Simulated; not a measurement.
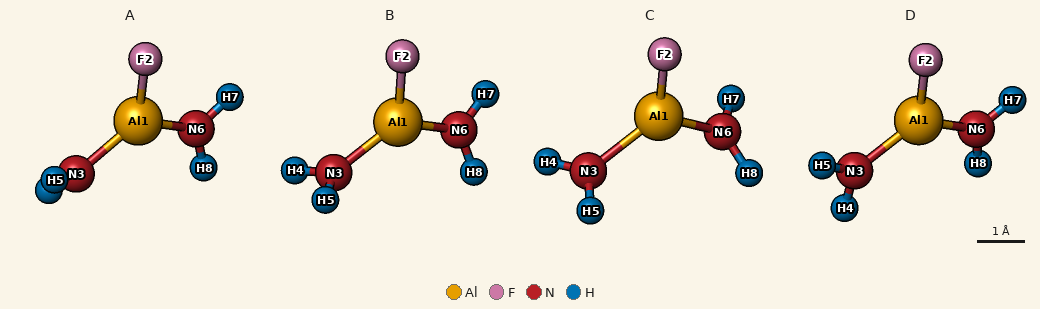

4 geometries from one relaxation of AlN₂H₄F, in shuffled order. Style: ball-and-stick. Shown at a tilt.

The run prepares the start of a later molecular dynamics calculation, from a guessed geometry.

Level of theory: RKS BHLYP-D4/cc-pVDZ. Set-up: no spin polarisation; force threshold 0.02 eV/Å; at most 40 steps.

> Put them in the order of the run, from the start to the converged end.

C, B, A, D. They are steps 0, 3, 6, 10, at +139.5 kJ/mol, +30.0 kJ/mol, +7.96 kJ/mol relative to the last. The energy falls by 139.5 kJ/mol in 10 geometry steps. The largest force component goes from 2.5 to 0.012 eV/Å. H4 moves most after the best rigid fit: 1.27 Å. By element the largest moves are H 1.27 Å, N 0.15 Å, F 0.13 Å, Al 0.11 Å. Some distances before and after: Al1–N3 1.920 → 1.764 Å, N3–H4 1.060 → 1.006 Å, Al1–F2 1.690 → 1.680 Å. Bond angles that change, for instance: H4–N3–H5 120.0° → 110.3°, Al1–N3–H4 120.0° → 125.7°, N3–Al1–N6 120.0° → 124.7°. Among other motions, groups turn about Al1–N3 by about 90°, Al1–N6 by about 60°.

A run of the BHLYP-D4/cc-pVDZ relaxation behind this (8 atoms in its input) needed 19 s on 2 threads of Intel Xeon Platinum 8223CL (Skylake/Cascade Lake), with a peak memory of 0.18 GiB. The host was shared, so the time is rough. The program was a development build.
